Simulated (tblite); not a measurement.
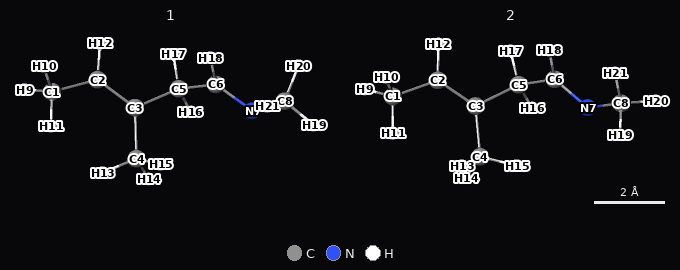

Two geometries of C7H13N, drawn at one scale. One is the start of a relaxation, the other its converged end. A ball-and-stick model, seen face on.

Theory: GFN2-xTB geometry optimisation, gas phase (tblite 0.8.0). 

> Which one is relaxed?

Structure 2 is the relaxed one. The atom that moves furthest after the best rigid fit is H19 (1.25 Å). Largest moves by element: H 1.25 Å, N 0.21 Å, C 0.15 Å. Some distances before and after: N7–C8 1.468 → 1.428 Å, C6–N7 1.293 → 1.254 Å, C2–C3 1.354 → 1.327 Å, C1–H10 1.102 → 1.090 Å. Bond angles that change, for instance: C6–N7–C8 112.8° → 120.8°, N7–C8–H20 111.6° → 108.3°, H16–C5–H17 107.1° → 109.9°. Groups turn about N7–C8 by about 60°, C3–C4 by about 45°. Over 165 geometry steps the energy falls by 0.256 eV.
